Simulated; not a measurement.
# HfH5: what a guessed cell relaxes into, part 2 of 3

Where does this trial cell of HfH5 go when cell and atoms are let free?

DFT PBE, scalar-relativistic, plane waves, PAW.

## (3) Coarse relaxation

Contents of input.yaml:

```yaml
crystal:
  lattice:
    - [4.33456747, 0.0, 0.0]
    - [0.0, 5.86690122, 0.0]
    - [0.0, 0.0, 5.39208109]
  atoms:
    - { symbol: Hf, position: [0.0, 0.0, 0.0] }
    - { symbol: Hf, position: [0.5, 0.5, 0.0] }
    - { symbol: H, position: [0.34443516, 0.31956167, 0.319544] }
    - { symbol: H, position: [0.65556484, 0.68043833, 0.319544] }
    - { symbol: H, position: [0.15556484, 0.81956167, 0.680456] }
    - { symbol: H, position: [0.84443516, 0.18043833, 0.680456] }
    - { symbol: H, position: [0.65556484, 0.68043833, 0.680456] }
    - { symbol: H, position: [0.34443516, 0.31956167, 0.680456] }
    - { symbol: H, position: [0.84443516, 0.18043833, 0.319544] }
    - { symbol: H, position: [0.15556484, 0.81956167, 0.319544] }
    - { symbol: H, position: [0.0, 0.0, 0.5] }
    - { symbol: H, position: [0.5, 0.5, 0.5] }
basis:
  ecutwfc: 420
kpoints:
  mp_grid: { grid: [4, 4, 4] }
hamiltonian:
  xc: pbe
scf:
  occupations: { method: gaussian, width: 0.1 }
  lower_state_search: "off"
output:
  forces: true
  stress: true
  eigenvalues: true
relax:
  adjacent_minimum: "off"
  f_tol: 0.04
  max_steps: 70
  cell: { stress_tol: 0.4 }
```

Run with:

```console
$ dft run input.yaml --threads 1 --pin off --max-ram 2560MiB --backend cpu --events-out ev --progress --plain --runs-dir out
```

Log:

```text
Warning: RAYON_NUM_THREADS=1 ignored (pool sized by the plan → 1); use --threads N
Engine: dft, x86_64-unknown-linux-gnu
Pseudopotentials: kind: paw
Pseudopotential: Hf, paw, valence charge 26, recommended cutoff 420 eV (normal), Hf.paw
Pseudopotential: H, paw, valence charge 1, recommended cutoff 420 eV (normal), H.paw
Functional definition: PBE
  parameter kappa = 0.804
  parameter beta = 0.06672455060314922
  exchange = pbe_x(kappa = kappa, mu = beta*pi^2/3)
  correlation = pbe_c(beta = beta)
Crystal: 12 atoms, lattice volume = 137.123 Å³
Basis set: ecut = 420 eV, 2691 PW (Γ), exchange–correlation on 60×80×80 points (8 copies of the dense FFT grid, shifted against one another)
Bands: 43, of which v1, the nominal top of the filled ones, is band 31 counted from 1 (30 counted from 0)
Symmetry: 8 space group operations
Space group: Pbam (ITA 55), of the structure as read, at distance tolerance 5.2e-5 Å
k-points: 27 of 64
Non-local potential: Hf, projectors of the file, l = 0: 3, l = 1: 2, l = 2: 2, l = 3: 3
Non-local potential: H, projectors of the file, l = 0: 2, l = 1: 1
PAW form: soft (Blöchl's): semilocal exchange-correlation on the pseudo side does not see the compensation charge
PAW one-centre angular grid: Hf, 590 points (default); XC on 64 Gauss nodes
PAW one-centre angular grid: H, 110 points (default); XC on 64 Gauss nodes
Initial density: superposition of atomic densities (neutral atoms: chi_scale 0, normalization atom), corrected by the library's trained network
Initial wavefunctions: pseudopotential atomic-orbital guess
Functional: x = pbe(κ = 0.804, μ = 0.2195149727645171), c = pbe(β = 0.06672455060314922)
SCF iter   1: F=—  HF=-31592.489309 eV  |F-HF|=—  |Δ(HF+E_count)|=         —  Δρ=5.83e-3  dr2=9.53e-2  ethr=1.77e-3  ⟨swp⟩=5.6  Hψ=3966  notcnv=0  defer=19
preconditioner: auto → LDOS  [metal: Δε(μ)=0.007 eV  Ē_g=12.063 eV  σ=0.100 eV  W_gap=0.04  n_scr=30 (ndim 8)  ℏωp=21.5 eV  f_vac=0.048  D(μ)=5.08/eV (n_scr^D=42)  β→1.0]
SCF iter   2: F=—  HF=-31592.478740 eV  |F-HF|=—  |Δ(HF+E_count)|=   1.06e-2  Δρ=2.04e-3  dr2=4.59e-3  ethr=1.54e-4  ⟨swp⟩=2.6  Hψ=2180  notcnv=0  defer=52
SCF iter   3: F=—  HF=-31592.479500 eV  |F-HF|=—  |Δ(HF+E_count)|=   7.59e-4  Δρ=1.05e-3  dr2=1.09e-3  ethr=7.41e-6  ⟨swp⟩=2.0  Hψ=1871  notcnv=0  defer=52
SCF iter   4: F=—  HF=-31592.477880 eV  |F-HF|=—  |Δ(HF+E_count)|=   1.62e-3  Δρ=3.77e-4  dr2=2.52e-4  ethr=1.76e-6  ⟨swp⟩=2.0  Hψ=1867  notcnv=0  defer=52
SCF iter   5: F=—  HF=-31592.477829 eV  |F-HF|=—  |Δ(HF+E_count)|=   5.13e-5  Δρ=1.16e-4  dr2=3.15e-5  ethr=4.07e-7  ⟨swp⟩=1.9  Hψ=1171  notcnv=0  defer=52
SCF iter   6: F=—  HF=-31592.477876 eV  |F-HF|=—  |Δ(HF+E_count)|=   4.74e-5  Δρ=2.19e-5  dr2=1.17e-6  ethr=5.08e-8  ⟨swp⟩=3.0  Hψ=1885  notcnv=0  defer=52
SCF iter   7: F=-31592.477876 eV  HF=-31592.477876 eV  |F-HF|=2.12e-9  |Δ(HF+E_count)|=   2.69e-8  Δρ=3.51e-6  dr2=1.70e-8  ethr=1.61e-10  ⟨swp⟩=8.0  Hψ=5122  notcnv=0
SCF 1 converged in 7 iterations: F = -31592.477876 eV  dr2 = 1.70e-8
relax step   1: F+E_penalty+E_count = -31592.47787617 eV  Δ(F+E_penalty+E_count) = +0.000e0 eV  max|allowed force component| = 9.143e-1 eV/Å  Δτ_max = 0.0000 Å  P = -16.194 GPa  Ω = 137.123 Å³  (7 SCF iters, dr2 threshold 1.00e-7 eV, accepted)
Crystal: 12 atoms, lattice volume = 122.761 Å³
Basis set: ecut = 420 eV, 2421 PW (Γ), exchange–correlation on 60×80×80 points (8 copies of the dense FFT grid, shifted against one another)
Initial density: handed on by an earlier stage of this run
Initial wavefunctions: those handed on with the density
iter 1 solved again at ethr=2.41e-4 eV; its pass at ethr=3.10e-3 eV (dr2=1.50e-1 eV) is discarded
SCF iter   1: F=—  HF=-31594.279131 eV  |F-HF|=—  |Δ(HF+E_count)|=         —  Δρ=1.15e-2  dr2=1.52e-1  ethr=2.41e-4  ⟨swp⟩=1.8  Hψ=5212  notcnv=0
preconditioner: auto → LDOS  [metal: Δε(μ)=0.041 eV  Ē_g=12.339 eV  σ=0.100 eV  W_gap=0.23  n_scr=28 (ndim 8)  ℏωp=22.7 eV  f_vac=0.042  D(μ)=4.19/eV (n_scr^D=30)  β→1.0]
SCF iter   2: F=—  HF=-31594.238890 eV  |F-HF|=—  |Δ(HF+E_count)|=   4.02e-2  Δρ=3.13e-3  dr2=7.80e-3  ethr=2.41e-4  ⟨swp⟩=2.9  Hψ=2320  notcnv=0
SCF iter   3: F=—  HF=-31594.242853 eV  |F-HF|=—  |Δ(HF+E_count)|=   3.96e-3  Δρ=2.01e-3  dr2=4.26e-3  ethr=1.26e-5  ⟨swp⟩=2.1  Hψ=2078  notcnv=0
SCF iter   4: F=—  HF=-31594.237649 eV  |F-HF|=—  |Δ(HF+E_count)|=   5.20e-3  Δρ=5.39e-4  dr2=3.11e-4  ethr=6.87e-6  ⟨swp⟩=2.1  Hψ=2038  notcnv=0
SCF iter   5: F=—  HF=-31594.237358 eV  |F-HF|=—  |Δ(HF+E_count)|=   2.92e-4  Δρ=7.53e-5  dr2=5.96e-6  ethr=5.02e-7  ⟨swp⟩=2.0  Hψ=2002  notcnv=0
SCF iter   6: F=-31594.237358 eV  HF=-31594.237359 eV  |F-HF|=2.29e-7  |Δ(HF+E_count)|=   8.72e-7  Δρ=1.68e-5  dr2=3.06e-7  ethr=1.94e-9  ⟨swp⟩=8.0  Hψ=6161  notcnv=0
SCF 2 converged in 6 iterations: F = -31594.237358 eV  dr2 = 3.06e-7
relax step   2: F+E_penalty+E_count = -31594.23735842 eV  Δ(F+E_penalty+E_count) = -1.759e0 eV  max|allowed force component| = 4.094e-1 eV/Å  Δτ_max = 0.0700 Å  P = -10.665 GPa  Ω = 122.761 Å³  energy of the carried Pulay correction = +1.261e-2 eV  (6 SCF iters, dr2 threshold 1.20e-6 eV, accepted)
Crystal: 12 atoms, lattice volume = 108.317 Å³
Basis set: ecut = 420 eV, 2081 PW (Γ), exchange–correlation on 60×80×80 points (8 copies of the dense FFT grid, shifted against one another)
iter 1 solved again at ethr=1.84e-4 eV; its pass at ethr=3.10e-3 eV (dr2=1.14e-1 eV) is discarded
SCF iter   1: F=—  HF=-31595.402048 eV  |F-HF|=—  |Δ(HF+E_count)|=         —  Δρ=9.82e-3  dr2=1.15e-1  ethr=1.84e-4  ⟨swp⟩=1.9  Hψ=5233  notcnv=0
preconditioner: auto → LDOS  [metal: Δε(μ)=0.075 eV  Ē_g=12.608 eV  σ=0.100 eV  W_gap=0.39  n_scr=28 (ndim 8)  ℏωp=24.2 eV  f_vac=0.029  D(μ)=2.24/eV (n_scr^D=14)  β→1.0]
SCF iter   2: F=—  HF=-31595.379938 eV  |F-HF|=—  |Δ(HF+E_count)|=   2.21e-2  Δρ=3.65e-3  dr2=1.26e-2  ethr=1.84e-4  ⟨swp⟩=2.0  Hψ=2322  notcnv=0
SCF iter   3: F=—  HF=-31595.380115 eV  |F-HF|=—  |Δ(HF+E_count)|=   1.77e-4  Δρ=1.93e-3  dr2=3.33e-3  ethr=2.03e-5  ⟨swp⟩=2.0  Hψ=2048  notcnv=0
SCF iter   4: F=—  HF=-31595.375383 eV  |F-HF|=—  |Δ(HF+E_count)|=   4.73e-3  Δρ=5.17e-4  dr2=2.68e-4  ethr=5.36e-6  ⟨swp⟩=2.0  Hψ=1962  notcnv=0
SCF iter   5: F=—  HF=-31595.375234 eV  |F-HF|=—  |Δ(HF+E_count)|=   1.49e-4  Δρ=1.60e-4  dr2=2.17e-5  ethr=4.32e-7  ⟨swp⟩=2.1  Hψ=1891  notcnv=0
SCF iter   6: F=-31595.375226 eV  HF=-31595.375226 eV  |F-HF|=1.58e-8  |Δ(HF+E_count)|=   7.88e-6  Δρ=1.92e-5  dr2=3.29e-7  ethr=1.94e-9  ⟨swp⟩=6.0  Hψ=6424  notcnv=0
SCF 3 converged in 6 iterations: F = -31595.375226 eV  dr2 = 3.29e-7
relax step   3: F+E_penalty+E_count = -31595.37522641 eV  Δ(F+E_penalty+E_count) = -1.138e0 eV  max|allowed force component| = 5.285e-1 eV/Å  Δτ_max = 0.0768 Å  P = -6.329 GPa  Ω = 108.317 Å³  energy of the carried Pulay correction = +2.679e-2 eV  (6 SCF iters, dr2 threshold 1.20e-6 eV, accepted)
[... from here on, the SCF cycles and remarks between the steps are left out ...]
relax step   4: F+E_penalty+E_count = -31596.89106033 eV  Δ(F+E_penalty+E_count) = -1.516e0 eV  max|allowed force component| = 7.479e-1 eV/Å  Δτ_max = 0.1698 Å  P = -2.803 GPa  Ω = 95.022 Å³  energy of the carried Pulay correction = +4.141e-2 eV  (6 SCF iters, dr2 threshold 1.20e-6 eV, accepted)
relax step   5: F+E_penalty+E_count = -31598.26388771 eV  Δ(F+E_penalty+E_count) = -1.373e0 eV  max|allowed force component| = 5.977e-1 eV/Å  Δτ_max = 0.1949 Å  P = +2.899 GPa  Ω = 85.854 Å³  energy of the carried Pulay correction = +5.250e-2 eV  (7 SCF iters, dr2 threshold 1.20e-6 eV, accepted)
relax step   6: F+E_penalty+E_count = -31598.89595341 eV  Δ(F+E_penalty+E_count) = -6.321e-1 eV  max|allowed force component| = 2.645e-2 eV/Å  Δτ_max = 0.1950 Å  P = +9.380 GPa  Ω = 82.064 Å³  energy of the carried Pulay correction = +5.735e-2 eV  (7 SCF iters, dr2 threshold 1.20e-6 eV, accepted)
relax step   7: F+E_penalty+E_count = -31599.45156943 eV  Δ(F+E_penalty+E_count) = -5.556e-1 eV  max|allowed force component| = 5.513e-2 eV/Å  Δτ_max = 0.0461 Å  P = +6.443 GPa  Ω = 86.299 Å³  energy of the carried Pulay correction = +5.194e-2 eV  (7 SCF iters, dr2 threshold 1.20e-6 eV, accepted)
relax step   8: F+E_penalty+E_count = -31599.53137336 eV  Δ(F+E_penalty+E_count) = -7.980e-2 eV  max|allowed force component| = 2.016e-1 eV/Å  Δτ_max = 0.0824 Å  P = -3.351 GPa  Ω = 97.618 Å³  energy of the carried Pulay correction = +3.843e-2 eV  (6 SCF iters, dr2 threshold 1.20e-6 eV, accepted)
relax step   9: F+E_penalty+E_count = -31599.73336596 eV  Δ(F+E_penalty+E_count) = -2.020e-1 eV  max|allowed force component| = 6.824e-2 eV/Å  Δτ_max = 0.0657 Å  P = +0.795 GPa  Ω = 96.350 Å³  energy of the carried Pulay correction = +3.987e-2 eV  (7 SCF iters, dr2 threshold 1.20e-6 eV, accepted)
relax step  10: F+E_penalty+E_count = -31599.76425210 eV  Δ(F+E_penalty+E_count) = -3.089e-2 eV  max|allowed force component| = 1.357e-3 eV/Å  Δτ_max = 0.0175 Å  P = +0.191 GPa  Ω = 97.112 Å³  energy of the carried Pulay correction = +3.900e-2 eV  (6 SCF iters, dr2 threshold 1.20e-6 eV, accepted)
relax step  11: F+E_penalty+E_count = -31599.76825893 eV  Δ(F+E_penalty+E_count) = -4.007e-3 eV  max|allowed force component| = 3.753e-3 eV/Å  Δτ_max = 0.0014 Å  P = +0.035 GPa  Ω = 97.499 Å³  energy of the carried Pulay correction = +3.856e-2 eV  (6 SCF iters, dr2 threshold 6.82e-7 eV, accepted)
Basis set: ecut = 420 eV, 1899 PW (Γ), exchange–correlation on 64×72×60 points (8 copies of the dense FFT grid, shifted against one another)
Initial wavefunctions: pseudopotential atomic-orbital guess (no wavefunctions were taken with the density)
iter 1 solved again at ethr=1.19e-7 eV; its pass at ethr=3.10e-3 eV (dr2=7.39e-5 eV) is discarded
SCF iter   1: F=—  HF=-31599.755827 eV  |F-HF|=—  |Δ(HF+E_count)|=         —  Δρ=6.24e-4  dr2=3.08e-5  ethr=1.19e-7  ⟨swp⟩=3.0  Hψ=6541  notcnv=0
preconditioner: auto → LDOS  [metal: Δε(μ)=0.017 eV  Ē_g=13.579 eV  σ=0.100 eV  W_gap=0.09  n_scr=26 (ndim 8)  ℏωp=25.5 eV  f_vac=0.054  D(μ)=4.97/eV (n_scr^D=44)  β→1.0]
SCF iter   2: F=—  HF=-31599.756794 eV  |F-HF|=—  |Δ(HF+E_count)|=   9.68e-4  Δρ=1.63e-4  dr2=1.84e-5  ethr=4.97e-8  ⟨swp⟩=2.2  Hψ=2035  notcnv=0
SCF iter   3: F=—  HF=-31599.756745 eV  |F-HF|=—  |Δ(HF+E_count)|=   4.95e-5  Δρ=7.23e-5  dr2=3.70e-6  ethr=2.96e-8  ⟨swp⟩=2.2  Hψ=2033  notcnv=0
SCF iter   4: F=—  HF=-31599.756750 eV  |F-HF|=—  |Δ(HF+E_count)|=   5.40e-6  Δρ=9.74e-6  dr2=6.96e-8  ethr=5.97e-9  ⟨swp⟩=2.0  Hψ=1987  notcnv=0
SCF iter   5: F=-31599.756750 eV  HF=-31599.756750 eV  |F-HF|=3.83e-9  |Δ(HF+E_count)|=   7.71e-8  Δρ=1.97e-6  dr2=3.08e-9  ethr=1.24e-11  ⟨swp⟩=3.6  Hψ=4773  notcnv=0
SCF 12 converged in 5 iterations: F = -31599.756750 eV  dr2 = 3.08e-9
relax step  12: F+E_penalty+E_count = -31599.75674993 eV  Δ(F+E_penalty+E_count) = +1.151e-2 eV  max|allowed force component| = 2.732e-3 eV/Å  Δτ_max = 0.0000 Å  P = -0.013 GPa  Ω = 97.499 Å³  stress off target by 3.37e-1 GPa  SCF on the basis re-selected at this cell (its energy is not comparable with the rows above)  (5 SCF iters)
basis re-selected at this cell: Δ(F+E_penalty+E_count) = +1.151e-2 eV, ΔP = -0.048 GPa vs the last step (what re-selecting the basis moved, of the pressure what is left beyond the Pulay correction that the steps carried, after the strain that the cell walked since its last selection, with what the two solves' SCF thresholds leave and, on support functions, any second-order correction that the steps lacked; it is no measure of the basis error at this ecutwfc). The dense FFT grid was sized anew with the basis: this SCF ran on 32×36×30 points, the steps before it on 30×40×40, so part of this shift can come from that change (see relax.cell in the input reference). This SCF's stress stands 3.37e-1 GPa from its target on what of the cell is left free (relax.cell.stress_tol is 4.00e-1 GPa) and its largest allowed force component is 2.73e-3 eV/Å (relax.f_tol is 4.00e-2 eV/Å): within both
SCF converged after 5 iterations
Free energy (F): -31599.756750 eV
Harris-Foulkes:  -31599.756750 eV  (|F-HF|=3.83e-9)
Internal energy: -31599.731920 eV  (E = F + TS)
E sigma→0 (E₀):  -31599.744335 eV
Entropy (-TS):   -0.024830 eV (-2.069 meV/atom)
Fermi energy:    7.733092 eV
--- Per-component energies (eV) ---
  E_band       = -496.713639
  E_kinetic    = 975.084520
  E_local      = -14116.725725  (includes V_loc(G=0)·N_el)
  E_nonlocal   = -2474.115669
  E_hartree    = 6461.560360
  E_xc         = -686.920650
  E_vxc        = -644.748678  (∫ρ·V_xc dr)
  E_paw        = -13859.656750  (= ΣΔE_a)
  E_vpaw       = 2840.688255  (= ΣTr[D̂ρ^β])
  E_aug_tail   = -0.011394  (compensation charges beyond the density's cutoff)
  E_ewald      = -7898.946612
  E_smearing   = -0.024830  (= −TS)
  E_closure    = -0.000000  (closes the sum)
  Σ components = -31599.756750   (vs F -31599.756750, Δ=0.00e0)
--- Forces (eV/Å), atoms counted from 1 ---
  atom   1  Hf     0.00000000     0.00000000     0.00000000
  atom   2  Hf     0.00000000     0.00000000     0.00000000
  atom   3  H     -0.00022210    -0.00099141    -0.00273199
  atom   4  H      0.00022210     0.00099141    -0.00273199
  atom   5  H      0.00022210    -0.00099141     0.00273199
  atom   6  H     -0.00022210     0.00099141     0.00273199
  atom   7  H      0.00022210     0.00099141     0.00273199
  atom   8  H     -0.00022210    -0.00099141     0.00273199
  atom   9  H     -0.00022210     0.00099141    -0.00273199
  atom  10  H      0.00022210    -0.00099141    -0.00273199
  atom  11  H      0.00000000     0.00000000     0.00000000
  atom  12  H      0.00000000     0.00000000     0.00000000
  max |Σ_I F_I| component: 8.67e-19 eV/Å
--- Stress (GPa, compression-positive) ---
        0.234165       0.000000       0.000000
        0.000000      -0.337024       0.000000
        0.000000       0.000000       0.064746
  P = ⅓ Tr σ = -0.0127 GPa (-0.127 kbar)
--- Band table (eV; the first three rows and the last of 27) ---
  k-point 0: bands = ["-53.4632", "-53.4464", "-22.3283", "-22.3109", "-22.1033", "-22.0679", "-22.0621", "-21.9991", "-3.4914", "-3.4839", "-3.4768", "-3.4756", "-3.4501", "-3.4310", "-3.4225", "-3.4030", "-3.4015", "-3.3990", "-3.3918", "-3.3842", "-3.3791", "-3.3778", "-0.7742", "3.5177", "4.1026", "4.4840", "4.9066", "5.2107", "5.3770", "5.7085", "6.5599", "7.2260", "10.4946", "11.3084", "11.3350", "12.6492", "13.3160", "14.6247", "16.3227", "16.3358", "16.3413", "16.5119", "17.1781"]
  k-point 1: bands = ["-53.4630", "-53.4462", "-22.3269", "-22.3094", "-22.1026", "-22.0877", "-22.0614", "-22.0163", "-3.4909", "-3.4835", "-3.4767", "-3.4756", "-3.4518", "-3.4316", "-3.4231", "-3.4076", "-3.4016", "-3.3974", "-3.3901", "-3.3859", "-3.3831", "-3.3767", "-0.1586", "3.7234", "3.7935", "4.0790", "4.4612", "4.9620", "5.7440", "6.1283", "7.4014", "7.8256", "9.5162", "10.9046", "10.9342", "12.6681", "13.3296", "13.8433", "14.4429", "15.0840", "15.1178", "17.1362", "17.3334"]
  k-point 2: bands = ["-53.4627", "-53.4460", "-22.3255", "-22.3079", "-22.1074", "-22.1019", "-22.0607", "-22.0335", "-3.4904", "-3.4832", "-3.4767", "-3.4755", "-3.4535", "-3.4322", "-3.4239", "-3.4116", "-3.4018", "-3.3957", "-3.3922", "-3.3882", "-3.3820", "-3.3755", "1.0934", "2.0739", "3.8070", "3.9674", "4.1763", "5.9794", "6.3154", "6.3883", "7.5995", "8.7048", "10.3485", "10.5782", "10.6103", "10.7346", "11.1478", "12.6894", "13.3432", "14.0541", "14.8887", "16.9616", "17.0612"]
  k-point 26: bands = ["-53.4543", "-53.4543", "-22.3399", "-22.3399", "-22.0698", "-22.0698", "-22.0637", "-22.0637", "-3.5003", "-3.5003", "-3.4617", "-3.4617", "-3.4364", "-3.4364", "-3.4266", "-3.4266", "-3.3948", "-3.3948", "-3.3938", "-3.3938", "-3.3777", "-3.3777", "2.7979", "2.7979", "3.4366", "3.4366", "3.8630", "3.8630", "5.3073", "5.3073", "10.4615", "10.4615", "10.7644", "10.7644", "10.8597", "10.8597", "11.0143", "11.0143", "13.7311", "13.7311", "16.1750", "16.1750", "16.4011"]
--- Relaxed structure (11 steps of the walk, 11 accepted, 1 SCFs on fresh bases) ---
  F+E_penalty+E_count = -31599.75674993 eV   max|allowed force component| = 2.732e-3 eV/Å   (the final SCF, on the basis selected at the relaxed cell)
  cell:  # Å, volume = 97.4994 Å³
    - [4.728036481368592, 0.0, 0.0]
    - [0.0, 4.925968160215043, 0.0]
    - [0.0, 0.0, 4.1862916593644695]
  atoms:
    - { symbol: Hf, position: [1.800930703218616e-18, 2.463997334264545e-19, -8.5791166565551155e-19] }
    - { symbol: Hf, position: [0.5, 0.5, -8.5791166565551155e-19] }
    - { symbol: H, position: [0.249591034031811, 0.2504105535580906, 0.24592686402585845] }
    - { symbol: H, position: [0.7504089659681892, 0.7495894464419095, 0.24592686402585845] }
    - { symbol: H, position: [0.250408965968189, 0.7504105535580905, 0.7540731359741417] }
    - { symbol: H, position: [0.7495910340318109, 0.24958944644190945, 0.7540731359741417] }
    - { symbol: H, position: [0.7504089659681892, 0.7495894464419095, 0.7540731359741417] }
    - { symbol: H, position: [0.249591034031811, 0.2504105535580906, 0.7540731359741417] }
    - { symbol: H, position: [0.7495910340318109, 0.24958944644190945, 0.24592686402585845] }
    - { symbol: H, position: [0.250408965968189, 0.7504105535580905, 0.24592686402585845] }
    - { symbol: H, position: [1.800930703218615e-18, 2.4639973342645432e-19, 0.5] }
    - { symbol: H, position: [0.5, 0.5, 0.5] }
```

It took 3.5 min on 1 thread of Intel Xeon at 2.50GHz (Skylake/Cascade Lake), shared host; peak memory 0.48 GiB.

Step by step:

```csv
step,E - E(step 1) (eV/cell),largest force component (eV/Å),pressure (GPa),volume (Å³)
1,0.0000,0.9143,-16.19,137.12
2,-1.7595,0.4094,-10.67,122.76
3,-2.8973,0.5285,-6.33,108.32
4,-4.4132,0.7479,-2.80,95.02
5,-5.7860,0.5977,2.90,85.85
6,-6.4181,0.0264,9.38,82.06
7,-6.9737,0.0551,6.44,86.30
8,-7.0535,0.2016,-3.35,97.62
9,-7.2555,0.0682,0.80,96.35
10,-7.2864,0.0014,0.19,97.11
11,-7.2904,0.0038,0.03,97.50
12,-7.2789,0.0027,-0.01,97.50
```

Step 1 is the start. Step 12 repeats the geometry before it on a plane-wave basis chosen anew for that cell, so its energy need not be comparable with the rows above.

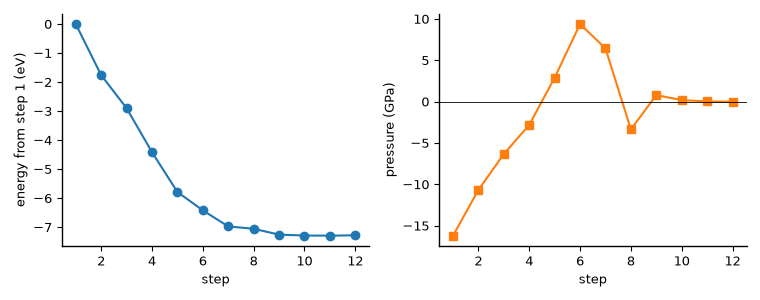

Energy and pressure along the relaxation.

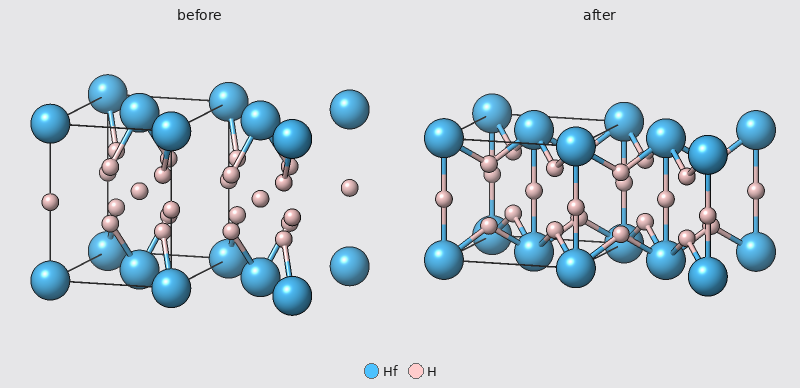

The structure before (left) and after (right) the relaxation, drawn at the same scale.

|  | before | after | change |
| --- | --- | --- | --- |
| a (Å) | 4.335 | 4.728 | +9.1 % |
| b (Å) | 5.867 | 4.926 | -16.0 % |
| c (Å) | 5.392 | 4.186 | -22.4 % |
| volume (Å³/atom) | 11.43 | 8.12 | -28.9 % |
| shortest distance (Å) | 1.588 | 1.993 | +25.5 % |
| space group (0.01 Å) | Pbam | Cmmm | changed |

Forces and stress were held to the start's 8 operations: a distortion of lower symmetry was not tested.

(Part 2 of 3 ends here.)
